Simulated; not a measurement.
# Ag(111) with 4 layers of random Ag-Li, 2x2: scattering by chemical disorder, part 2 of 2

How strongly does chemical disorder scatter in Ag(111) with 4 layers of random Ag-Li, 2x2?

unnamed code; plane-wave DFT, PBE, PAW files; ballistic transport by layer matching (Landauer), zero bias; PAW set soft_1.

So far. Step 2 (With 4 alloy layers): Over the solved energies the transmission per spin lies between 2.45 and 2.54, out of 3.23 channels of the lead on average (up to 3.23).

## 3. With 8 alloy layers

System of this step: Ag(111) with 8 layers of random Ag-Li, 2x2. The cell holds 56 atoms: 32 Ag and 24 Li. Cell: a = 5.779 Å, b = 5.779 Å, c = 33.070 Å, α = 87.5°, β = 92.5°, γ = 120.0°. It derives from Ag. Regions: lead, 24 atoms (24 Ag); scattering region, 32 atoms (8 Ag and 24 Li). The structure is stacked along c, and the current runs across the ab planes.

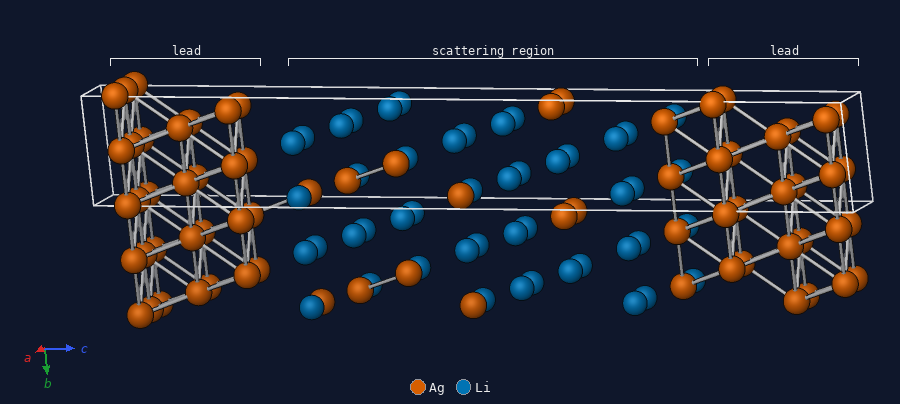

The cell of this step (silver orange, lithium blue). 1×2×1 cells are drawn. Some periodic images of atoms are drawn too.

File input.yaml:

```yaml
crystal:
  lattice:
    - [5.7787594586, 0.0, 0.0]
    - [-2.8893797293, 5.0045524935, 0.0]
    - [-1.4446898646, 0.8340920822, 33.0283613795]
  atoms:
    - { symbol: Ag, position: [0.005952381, 0.994047619, 0.0357142857] }
    - { symbol: Ag, position: [0.005952381, 0.494047619, 0.0357142857] }
    - { symbol: Ag, position: [0.505952381, 0.994047619, 0.0357142857] }
    - { symbol: Ag, position: [0.505952381, 0.494047619, 0.0357142857] }
    - { symbol: Ag, position: [0.1845238095, 0.3154761905, 0.1071428571] }
    - { symbol: Ag, position: [0.1845238095, 0.8154761905, 0.1071428571] }
    - { symbol: Ag, position: [0.6845238095, 0.3154761905, 0.1071428571] }
    - { symbol: Ag, position: [0.6845238095, 0.8154761905, 0.1071428571] }
    - { symbol: Ag, position: [0.3630952381, 0.1369047619, 0.1785714286] }
    - { symbol: Ag, position: [0.3630952381, 0.6369047619, 0.1785714286] }
    - { symbol: Ag, position: [0.8630952381, 0.1369047619, 0.1785714286] }
    - { symbol: Ag, position: [0.8630952381, 0.6369047619, 0.1785714286] }
    - { symbol: Ag, position: [0.0416666667, 0.9583333333, 0.25] }
    - { symbol: Li, position: [0.0416666667, 0.4583333333, 0.25] }
    - { symbol: Li, position: [0.5416666667, 0.9583333333, 0.25] }
    - { symbol: Li, position: [0.5416666667, 0.4583333333, 0.25] }
    - { symbol: Li, position: [0.2202380952, 0.2797619048, 0.3214285714] }
    - { symbol: Li, position: [0.2202380952, 0.7797619048, 0.3214285714] }
    - { symbol: Li, position: [0.7202380952, 0.2797619048, 0.3214285714] }
    - { symbol: Ag, position: [0.7202380952, 0.7797619048, 0.3214285714] }
    - { symbol: Li, position: [0.3988095238, 0.1011904762, 0.3928571429] }
    - { symbol: Li, position: [0.3988095238, 0.6011904762, 0.3928571429] }
    - { symbol: Li, position: [0.8988095238, 0.1011904762, 0.3928571429] }
    - { symbol: Ag, position: [0.8988095238, 0.6011904762, 0.3928571429] }
    - { symbol: Li, position: [0.0773809524, 0.9226190476, 0.4642857143] }
    - { symbol: Li, position: [0.0773809524, 0.4226190476, 0.4642857143] }
    - { symbol: Ag, position: [0.5773809524, 0.9226190476, 0.4642857143] }
    - { symbol: Li, position: [0.5773809524, 0.4226190476, 0.4642857143] }
    - { symbol: Li, position: [0.255952381, 0.244047619, 0.5357142857] }
    - { symbol: Li, position: [0.255952381, 0.744047619, 0.5357142857] }
    - { symbol: Li, position: [0.755952381, 0.244047619, 0.5357142857] }
    - { symbol: Li, position: [0.755952381, 0.744047619, 0.5357142857] }
    - { symbol: Ag, position: [0.4345238095, 0.0654761905, 0.6071428571] }
    - { symbol: Li, position: [0.4345238095, 0.5654761905, 0.6071428571] }
    - { symbol: Ag, position: [0.9345238095, 0.0654761905, 0.6071428571] }
    - { symbol: Li, position: [0.9345238095, 0.5654761905, 0.6071428571] }
    - { symbol: Li, position: [0.1130952381, 0.8869047619, 0.6785714286] }
    - { symbol: Li, position: [0.1130952381, 0.3869047619, 0.6785714286] }
    - { symbol: Li, position: [0.6130952381, 0.8869047619, 0.6785714286] }
    - { symbol: Li, position: [0.6130952381, 0.3869047619, 0.6785714286] }
    - { symbol: Li, position: [0.2916666667, 0.2083333333, 0.75] }
    - { symbol: Li, position: [0.2916666667, 0.7083333333, 0.75] }
    - { symbol: Ag, position: [0.7916666667, 0.2083333333, 0.75] }
    - { symbol: Ag, position: [0.7916666667, 0.7083333333, 0.75] }
    - { symbol: Ag, position: [0.4702380952, 0.0297619048, 0.8214285714] }
    - { symbol: Ag, position: [0.4702380952, 0.5297619048, 0.8214285714] }
    - { symbol: Ag, position: [0.9702380952, 0.0297619048, 0.8214285714] }
    - { symbol: Ag, position: [0.9702380952, 0.5297619048, 0.8214285714] }
    - { symbol: Ag, position: [0.1488095238, 0.8511904762, 0.8928571429] }
    - { symbol: Ag, position: [0.1488095238, 0.3511904762, 0.8928571429] }
    - { symbol: Ag, position: [0.6488095238, 0.8511904762, 0.8928571429] }
    - { symbol: Ag, position: [0.6488095238, 0.3511904762, 0.8928571429] }
    - { symbol: Ag, position: [0.3273809524, 0.1726190476, 0.9642857143] }
    - { symbol: Ag, position: [0.3273809524, 0.6726190476, 0.9642857143] }
    - { symbol: Ag, position: [0.8273809524, 0.1726190476, 0.9642857143] }
    - { symbol: Ag, position: [0.8273809524, 0.6726190476, 0.9642857143] }
kpoints:
  mp_grid: { grid: [4, 4, 1] }
hamiltonian:
  xc: pbe
  pseudopotentials: { kind: paw, paw: { folder: soft_1 } }
scf:
  occupations: { method: fermi_dirac, width: 0.1 }
output:
  transmission: { leads: [[0, 4]], kmesh: [8, 8], e_range: [-0.05, 0.05], de: 0.05 }
  write_potential: true
  write_density: true
  volumetric_format: npy
```

Launch:

```
> dft run input.yaml --threads 4 --pin off --max-ram 15360MiB --backend cpu --events-out ev --progress --plain --runs-dir out
```

Numbers of over 12 decimals in the logs are rounded to 6 here.

The program printed:

```text
[...]
Crystal: 56 atoms, lattice volume = 955.184 Å³
Basis set: ecut = 420 eV, 18759 PW (Γ)
Bands: 408, of which v1, the nominal top of the filled ones, is band 340 counted from 1 (339 counted from 0)
Symmetry: 1 space group operations
[...]
k-points: 10 of 16 (time reversal used)
[...]
SCF iter   1: F=—  HF=-247851.198229 eV  |F-HF|=—  |Δ(HF+E_count)|=         —  Δρ=8.37e-2  dr2=1.30e3  ethr=3.10e-3  ⟨swp⟩=4.7  Hψ=12563  notcnv=0  defer=284
[...]
SCF iter  12: F=-247816.302425 eV  HF=-247816.302425 eV  |F-HF|=3.10e-8  |Δ(HF+E_count)|=   1.01e-7  Δρ=1.36e-6  dr2=4.74e-8  ethr=1.47e-11  ⟨swp⟩=10.1  Hψ=18958  notcnv=0
SCF 1 converged in 12 iterations: F = -247816.302425 eV  dr2 = 4.74e-8
[...]
transmission: 141 of 1394 steps passed
transmission: 282 of 1394 steps passed
[...]
transmission: 1394 of 1394 steps passed
SCF converged after 12 iterations
Free energy (F): -247816.302425 eV
[...]
Internal energy: -247815.594946 eV  (E = F + TS)
E sigma→0 (E₀):  -247815.948686 eV
Entropy (-TS):   -0.707479 eV (-12.634 meV/atom)
Fermi energy:    10.446451 eV
[...]
--- Band table (eV; the first three rows and the last of 10) ---
  k-point 0: bands = [... 336 lower, 10.6024, 10.7072, 10.7650, 10.8915, 10.9017, 10.9451, 10.9861, 11.0940, ... 64 higher]
  k-point 1: bands = [... 336 lower, 10.2479, 10.2919, 10.3644, 10.3993, 10.4523, 10.5387, 10.6060, 10.6302, ... 64 higher]
  k-point 2: bands = [... 336 lower, 10.1245, 10.1526, 10.1965, 10.2725, 10.3469, 10.4320, 10.4726, 10.5485, ... 64 higher]
  k-point 9: bands = [... 336 lower, 10.0715, 10.1101, 10.2616, 10.3044, 10.3302, 10.4039, 10.5771, 10.6177, ... 64 higher]
--- Transmission ---
  basis      : 253 plane waves across, 41 finite elements along
  points     : 34, standing for a mesh of 8 x 8
[...]
channels       : 3.234375e0 a spin
[...]
junction   : crystal 0 to crystal 0, 0.70 to 31.37 Å
    transmission   : 2.206234e0 a spin
[...]
```

Wall time 5.8 min (4 threads of Intel Xeon Platinum 8488C (Sapphire Rapids), shared host); peak memory 7.4 GiB; 20 min of CPU time.

Numbers from this step:

| Property | Result |
| --- | --- |
| free energy | -247816.3024 eV |
| energy at zero smearing | -247815.9487 eV |
| Fermi energy | 10.45 eV |
| transmission per spin nearest the Fermi level | 2.206 |
| step of the lead's potential | 6.2 meV |

Per spin. Transmission, zone mean against energy, zero at the Fermi level:

```csv
energy (eV),"transmission, zone mean"
-0.0500,2.22
0.0000,2.21
0.0500,2.24
```

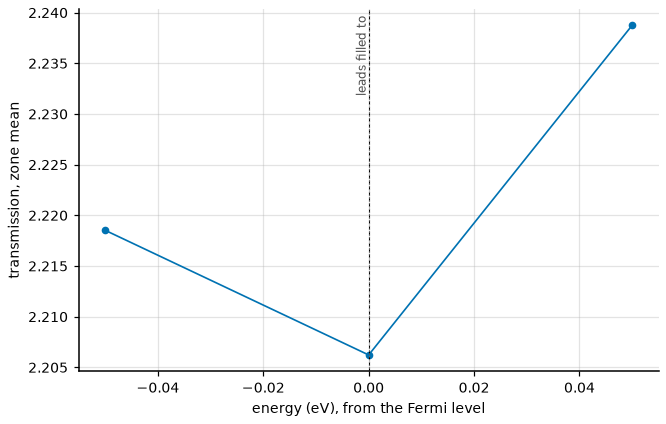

Transmission, zone mean against energy.

Over the solved energies the transmission per spin lies between 2.21 and 2.24, out of 3.27 channels of the lead on average (up to 3.33).

## 4. With 12 alloy layers

System of this step: Ag(111) with 12 layers of random Ag-Li, 2x2. The cell holds 72 atoms: 36 Ag and 36 Li. Its edges and angles: a = 5.779 Å, b = 5.779 Å, c = 42.465 Å, α = 90.0°, β = 90.0°, γ = 120.0°. It derives from Ag. Regions: lead, 24 atoms (24 Ag); scattering region, 48 atoms (36 Li and 12 Ag). The structure is stacked along c, and the current runs across the ab planes.

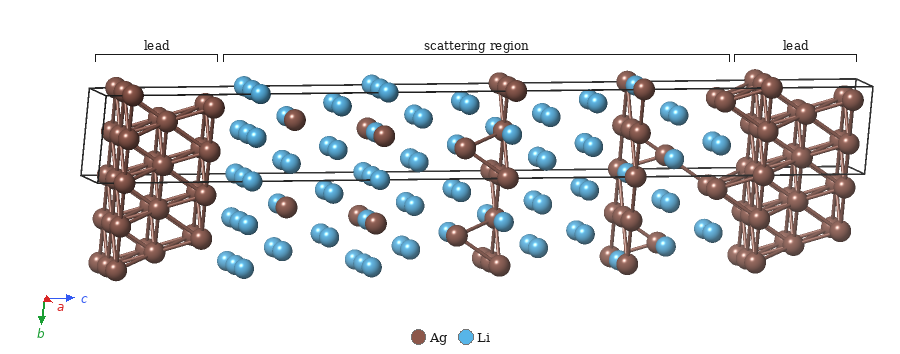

The cell of this step (silver brown, lithium blue). 1×2×1 cells are drawn. Some periodic images of atoms are drawn too.

File input.yaml:

```yaml
crystal:
  lattice:
    - [5.7787594586, 0.0, 0.0]
    - [-2.8893797293, 5.0045524935, 0.0]
    - [0.0, 0.0, 42.4650360593]
  atoms:
    - { symbol: Ag, position: [0.0, 0.0, 0.0277777778] }
    - { symbol: Ag, position: [0.0, 0.5, 0.0277777778] }
    - { symbol: Ag, position: [0.5, 0.0, 0.0277777778] }
    - { symbol: Ag, position: [0.5, 0.5, 0.0277777778] }
    - { symbol: Ag, position: [0.1666666667, 0.3333333333, 0.0833333333] }
    - { symbol: Ag, position: [0.1666666667, 0.8333333333, 0.0833333333] }
    - { symbol: Ag, position: [0.6666666667, 0.3333333333, 0.0833333333] }
    - { symbol: Ag, position: [0.6666666667, 0.8333333333, 0.0833333333] }
    - { symbol: Ag, position: [0.3333333333, 0.1666666667, 0.1388888889] }
    - { symbol: Ag, position: [0.3333333333, 0.6666666667, 0.1388888889] }
    - { symbol: Ag, position: [0.8333333333, 0.1666666667, 0.1388888889] }
    - { symbol: Ag, position: [0.8333333333, 0.6666666667, 0.1388888889] }
    - { symbol: Li, position: [0.0, 0.0, 0.1944444444] }
    - { symbol: Li, position: [0.0, 0.5, 0.1944444444] }
    - { symbol: Li, position: [0.5, 0.0, 0.1944444444] }
    - { symbol: Li, position: [0.5, 0.5, 0.1944444444] }
    - { symbol: Li, position: [0.1666666667, 0.3333333333, 0.25] }
    - { symbol: Li, position: [0.1666666667, 0.8333333333, 0.25] }
    - { symbol: Ag, position: [0.6666666667, 0.3333333333, 0.25] }
    - { symbol: Li, position: [0.6666666667, 0.8333333333, 0.25] }
    - { symbol: Li, position: [0.3333333333, 0.1666666667, 0.3055555556] }
    - { symbol: Li, position: [0.3333333333, 0.6666666667, 0.3055555556] }
    - { symbol: Li, position: [0.8333333333, 0.1666666667, 0.3055555556] }
    - { symbol: Li, position: [0.8333333333, 0.6666666667, 0.3055555556] }
    - { symbol: Li, position: [0.0, 0.0, 0.3611111111] }
    - { symbol: Ag, position: [0.0, 0.5, 0.3611111111] }
    - { symbol: Li, position: [0.5, 0.0, 0.3611111111] }
    - { symbol: Li, position: [0.5, 0.5, 0.3611111111] }
    - { symbol: Li, position: [0.1666666667, 0.3333333333, 0.4166666667] }
    - { symbol: Li, position: [0.1666666667, 0.8333333333, 0.4166666667] }
    - { symbol: Li, position: [0.6666666667, 0.3333333333, 0.4166666667] }
    - { symbol: Li, position: [0.6666666667, 0.8333333333, 0.4166666667] }
    - { symbol: Li, position: [0.3333333333, 0.1666666667, 0.4722222222] }
    - { symbol: Li, position: [0.3333333333, 0.6666666667, 0.4722222222] }
    - { symbol: Li, position: [0.8333333333, 0.1666666667, 0.4722222222] }
    - { symbol: Ag, position: [0.8333333333, 0.6666666667, 0.4722222222] }
    - { symbol: Ag, position: [0.0, 0.0, 0.5277777778] }
    - { symbol: Li, position: [0.0, 0.5, 0.5277777778] }
    - { symbol: Ag, position: [0.5, 0.0, 0.5277777778] }
    - { symbol: Ag, position: [0.5, 0.5, 0.5277777778] }
    - { symbol: Li, position: [0.1666666667, 0.3333333333, 0.5833333333] }
    - { symbol: Li, position: [0.1666666667, 0.8333333333, 0.5833333333] }
    - { symbol: Li, position: [0.6666666667, 0.3333333333, 0.5833333333] }
    - { symbol: Li, position: [0.6666666667, 0.8333333333, 0.5833333333] }
    - { symbol: Li, position: [0.3333333333, 0.1666666667, 0.6388888889] }
    - { symbol: Li, position: [0.3333333333, 0.6666666667, 0.6388888889] }
    - { symbol: Li, position: [0.8333333333, 0.1666666667, 0.6388888889] }
    - { symbol: Li, position: [0.8333333333, 0.6666666667, 0.6388888889] }
    - { symbol: Ag, position: [0.0, 0.0, 0.6944444444] }
    - { symbol: Ag, position: [0.0, 0.5, 0.6944444444] }
    - { symbol: Li, position: [0.5, 0.0, 0.6944444444] }
    - { symbol: Ag, position: [0.5, 0.5, 0.6944444444] }
    - { symbol: Li, position: [0.1666666667, 0.3333333333, 0.75] }
    - { symbol: Ag, position: [0.1666666667, 0.8333333333, 0.75] }
    - { symbol: Li, position: [0.6666666667, 0.3333333333, 0.75] }
    - { symbol: Li, position: [0.6666666667, 0.8333333333, 0.75] }
    - { symbol: Ag, position: [0.3333333333, 0.1666666667, 0.8055555556] }
    - { symbol: Li, position: [0.3333333333, 0.6666666667, 0.8055555556] }
    - { symbol: Ag, position: [0.8333333333, 0.1666666667, 0.8055555556] }
    - { symbol: Li, position: [0.8333333333, 0.6666666667, 0.8055555556] }
    - { symbol: Ag, position: [0.0, 0.0, 0.8611111111] }
    - { symbol: Ag, position: [0.0, 0.5, 0.8611111111] }
    - { symbol: Ag, position: [0.5, 0.0, 0.8611111111] }
    - { symbol: Ag, position: [0.5, 0.5, 0.8611111111] }
    - { symbol: Ag, position: [0.1666666667, 0.3333333333, 0.9166666667] }
    - { symbol: Ag, position: [0.1666666667, 0.8333333333, 0.9166666667] }
    - { symbol: Ag, position: [0.6666666667, 0.3333333333, 0.9166666667] }
    - { symbol: Ag, position: [0.6666666667, 0.8333333333, 0.9166666667] }
    - { symbol: Ag, position: [0.3333333333, 0.1666666667, 0.9722222222] }
    - { symbol: Ag, position: [0.3333333333, 0.6666666667, 0.9722222222] }
    - { symbol: Ag, position: [0.8333333333, 0.1666666667, 0.9722222222] }
    - { symbol: Ag, position: [0.8333333333, 0.6666666667, 0.9722222222] }
kpoints:
  mp_grid: { grid: [4, 4, 1] }
hamiltonian:
  xc: pbe
  pseudopotentials: { kind: paw, paw: { folder: soft_1 } }
scf:
  occupations: { method: fermi_dirac, width: 0.1 }
output:
  transmission: { leads: [[0, 4]], kmesh: [8, 8], e_range: [-0.05, 0.05], de: 0.05 }
  write_potential: true
  write_density: true
  volumetric_format: npy
```

The program printed:

```text
[...]
Crystal: 72 atoms, lattice volume = 1228.093 Å³
Basis set: ecut = 420 eV, 24081 PW (Γ)
Bands: 476, of which v1, the nominal top of the filled ones, is band 396 counted from 1 (395 counted from 0)
Symmetry: 1 space group operations
[...]
k-points: 10 of 16 (time reversal used)
[...]
SCF iter   1: F=—  HF=-280686.309587 eV  |F-HF|=—  |Δ(HF+E_count)|=         —  Δρ=9.21e-2  dr2=2.32e3  ethr=3.10e-3  ⟨swp⟩=5.0  Hψ=15000  notcnv=0  defer=353
[...]
SCF iter  13: F=-280636.213971 eV  HF=-280636.213971 eV  |F-HF|=5.09e-8  |Δ(HF+E_count)|=   1.57e-8  Δρ=1.07e-6  dr2=6.08e-8  ethr=1.26e-11  ⟨swp⟩=10.8  Hψ=18098  notcnv=0
SCF 1 converged in 13 iterations: F = -280636.213971 eV  dr2 = 6.08e-8
[...]
transmission: 186 of 1802 steps passed
transmission: 363 of 1802 steps passed
[...]
transmission: 1802 of 1802 steps passed
SCF converged after 13 iterations
Free energy (F): -280636.213971 eV
[...]
Internal energy: -280635.237548 eV  (E = F + TS)
E sigma→0 (E₀):  -280635.725759 eV
Entropy (-TS):   -0.976424 eV (-13.561 meV/atom)
Fermi energy:    9.361113 eV
[...]
--- Band table (eV; the first three rows and the last of 10) ---
  k-point 0: bands = [... 392 lower, 9.4990, 9.6490, 9.6824, 9.7114, 9.7751, 9.7968, 9.8176, 9.9566, ... 76 higher]
  k-point 1: bands = [... 392 lower, 9.2144, 9.2468, 9.2770, 9.3215, 9.3435, 9.3686, 9.4086, 9.4862, ... 76 higher]
  k-point 2: bands = [... 392 lower, 9.0522, 9.0731, 9.0801, 9.1126, 9.3211, 9.3561, 9.3693, 9.3890, ... 76 higher]
  k-point 9: bands = [... 392 lower, 9.0222, 9.0464, 9.0594, 9.1233, 9.3134, 9.3530, 9.3738, 9.4015, ... 76 higher]
--- Transmission ---
  basis      : 253 plane waves across, 53 finite elements along
  points     : 34, standing for a mesh of 8 x 8
[...]
channels       : 3.234375e0 a spin
[...]
junction   : crystal 0 to crystal 0, 0.70 to 40.80 Å
    transmission   : 1.907507e0 a spin
[...]
```

The job ended after 8.7 min (4 threads; peak memory 10 GiB).

Numbers from this step:

```yaml
free_energy: -280636.2140 eV
energy_at_zero_smearing: -280635.7258 eV
fermi_energy: 9.361 eV
transmission_per_spin_nearest_the_fermi_level: 1.908
step_of_the_lead_s_potential: 5.9 meV
```

Per spin. Table of transmission, zone mean by energy, zero at the Fermi level:

```csv
energy (eV),"transmission, zone mean"
-0.0500,1.87
0.0000,1.91
0.0500,1.91
```

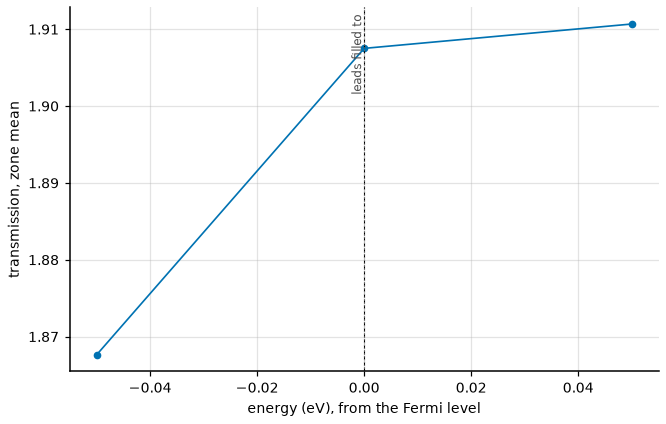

Transmission, zone mean against energy.

Over the solved energies the transmission per spin lies between 1.87 and 1.91, out of 3.27 channels of the lead on average (up to 3.33).

## 5. Resistance against length

This step: plane-wave DFT, PBE, PAW files; ballistic transport by layer matching (Landauer), zero bias; residual resistivity from the slope of the area resistance, atoms on the host's lattice; PAW set soft_1.

Numbers from this step:

```
resistivity           : 25.78 µΩ cm
intercept             : 0.08138 fΩ m²
scatter about the fit : 0.02154 fΩ m²
```

Resistance, by row:

```csv
run,length (Å),T,channels N,RA (fΩ m²)
n4,9.437,2.499,3.234,0.3399
n8,18.87,2.221,3.266,0.5375
n12,28.31,1.895,3.266,0.8264
```

Area resistance against length of the alloy:

```csv
length of the alloy (Å),area resistance (fΩ m²)
9.44,0.340
18.87,0.537
28.31,0.826
```

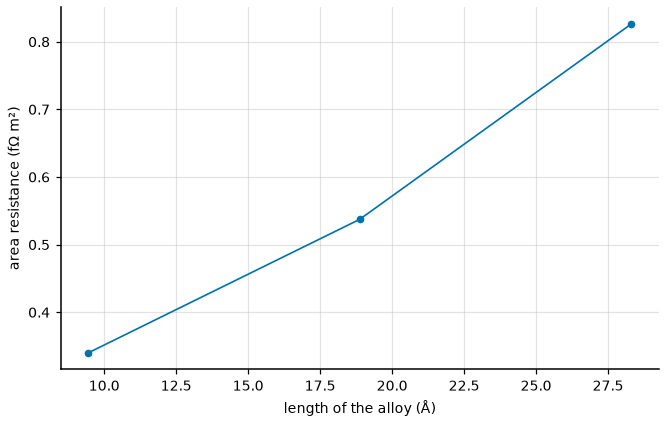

Area resistance, plotted against length of the alloy.

The area resistance goes from 0.34 to 0.83 fΩ m² between 9.4 and 28.3 Å, a slope of 26 µΩ cm.

By hand from the end points: (0.8264 − 0.3399) fΩ m² / (28.31 − 9.44) Å = 26 µΩ cm, since 1 fΩ m² per Å is 1000 µΩ cm.

## 6. Results

```
resistivity from the slope  : 25.8 µΩ cm
area resistance over 9.44 Å : 0.340 fΩ m²
area resistance over 18.9 Å : 0.537 fΩ m²
area resistance over 28.3 Å : 0.826 fΩ m²
```

In words: The slope gives 26 µΩ cm. The points scatter by 0.022 fΩ m² about the line, with one random draw a length in a 2x2 cell, so the slope is a rough value. Read with a model of isotropic scattering on a spherical Fermi surface and the lead's 0.87×10¹⁵ S/m², this slope means a mean free path near 35 Å (a rough figure, since the alloy's own channel count differs); over these lengths the model's slope is 1.05 times its bulk resistivity, which would be 24 µΩ cm. The atoms sit on the host's lattice, so scattering by size misfit is left out. With 75 % of Li, whose own structure is another, this is a hypothetical phase.

[Logs are printed without paths, hosts, clocks, repeated set-up lines and the standing remarks that a program may print on its own settings, such as how far it seeks lower states.]

[Hosts, paths, dates, database ids (printed as entryN), source tags and the programs' standing remarks are cut or masked in the printed files.]
